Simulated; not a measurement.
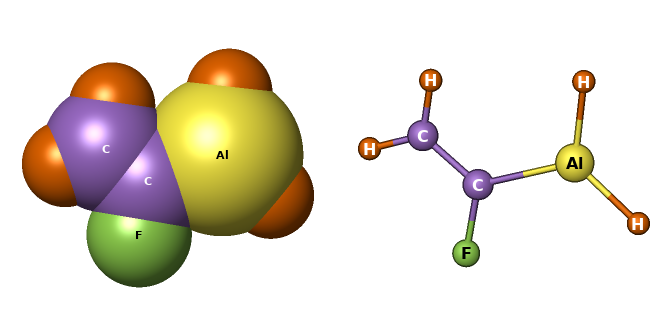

The same structure drawn twice, from different directions.

The computed structure is the end point of a PBE0-D4/def2-TZVP optimisation. No frequency run is at hand to confirm it as a minimum.

**Give the formula.**

C₂H₄AlF, 8 atoms: 2 carbon, 4 hydrogen, 1 aluminium and 1 fluorine.

**Which point group does it belong to?**

Cs.

**Count the bonded pairs by element.**

2 C–H, 2 Al–H, 1 C–F, 1 C–C, 1 C–Al. Sticks follow a distance rule.

**How many atoms are distinct by symmetry?**

8: 1 F, 1 Al, 1 C, 1 C, 1 H, 1 H, 1 H, 1 H.

More results for the same structure follow; atom numbers are the same in all pictures, views and colours differ.

**Shape**

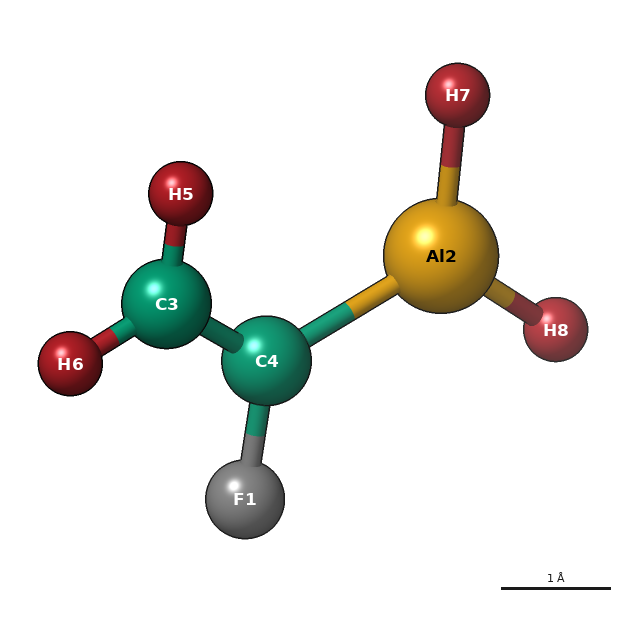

The atoms are numbered. No frequency run is at hand to confirm it as a minimum.

Estimate the angles C4–Al2–H7, C4–Al2–H8, H7–Al2–H8, C4–C3–H5, C4–C3–H6, H5–C3–H6, F1–C4–Al2, F1–C4–C3, Al2–C4–C3.

```json
{"angle": "C4–Al2–H7", "degrees": "115.6"}
{"angle": "C4–Al2–H8", "degrees": "121.0"}
{"angle": "H7–Al2–H8", "degrees": "123.4"}
{"angle": "C4–C3–H5", "degrees": "119.3"}
{"angle": "C4–C3–H6", "degrees": "122.4"}
{"angle": "H5–C3–H6", "degrees": "118.3"}
{"angle": "F1–C4–Al2", "degrees": "118.9"}
{"angle": "F1–C4–C3", "degrees": "117.6"}
{"angle": "Al2–C4–C3", "degrees": "123.5"}
```

**Dipole moment**

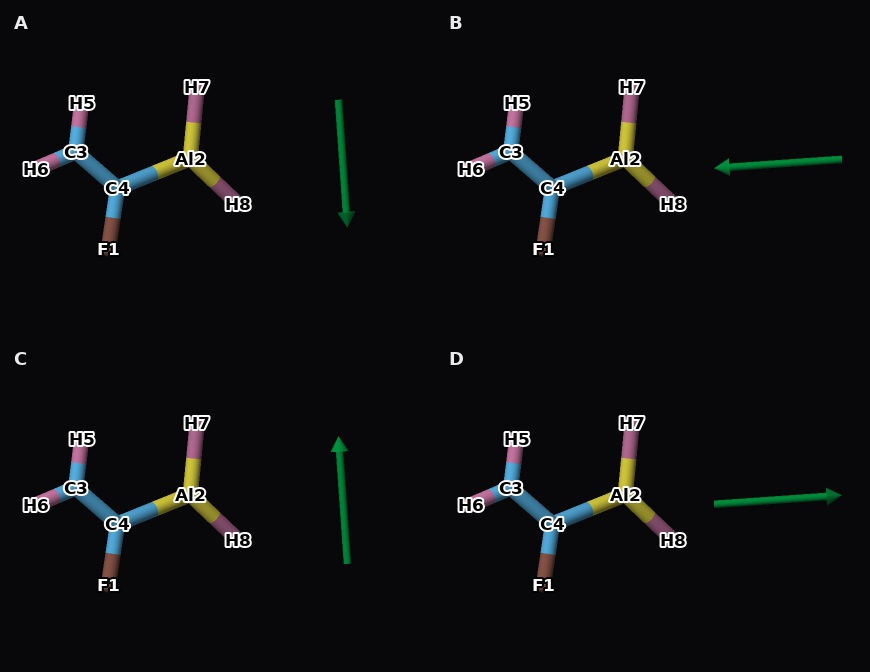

The same molecule four times, each with an arrow. No frequency run is at hand to confirm it as a minimum. Properties computed with RKS PBE0-D4/def2-TZVP.

**Which arrow points along the dipole moment, from the negative to the positive end?**

C. The dipole moment is 1.25 D; it points from the side of F1 to the side of H5, H7 (the outermost atoms at the two ends).

**Electronic properties**

No frequency run is at hand to confirm it as a minimum. Method: RKS PBE0-D4/def2-TZVPP.

What does the calculation give?

- HOMO energy (Kohn–Sham orbital): −7.81 eV
- LUMO energy (Kohn–Sham orbital): −1.90 eV
- HOMO–LUMO gap: 5.91 eV
- dispersion correction: −10.4 kJ/mol

**Charges**

The questions are on Mulliken charges. No frequency run is at hand to confirm it as a minimum. Method: RKS PBE0-D4/def2-TZVP.

**Which atom carries the highest charge (most positive or least negative)?**

Al2 (0.33 e).

**And the lowest?**

C3 (−0.28 e).

Give the Mulliken charges atom by atom.

| atom | value (e) |
| --- | --- |
| F1 | −0.20 |
| Al2 | 0.33 |
| C3 | −0.28 |
| C4 | 0.04 |
| H5 | 0.15 |
| H6 | 0.14 |
| H7 | −0.09 |
| H8 | −0.09 |

Mulliken values depend strongly on the basis set and can even reverse the polarity of a bond.

Wall time of the runs with 8 atoms in the input: PBE0-D4/def2-TZVPP, 2.8 s; PBE0-D4/def2-TZVP, 27 s. They ran on 2 threads of Arm Neoverse V1. Launch command: `dft run in.yaml --threads 2 --pin off --events-out ev --progress --plain --max-ram 4352MiB`. Each time covers all that its run computed. The hosts were shared with other jobs. The program was a development build.
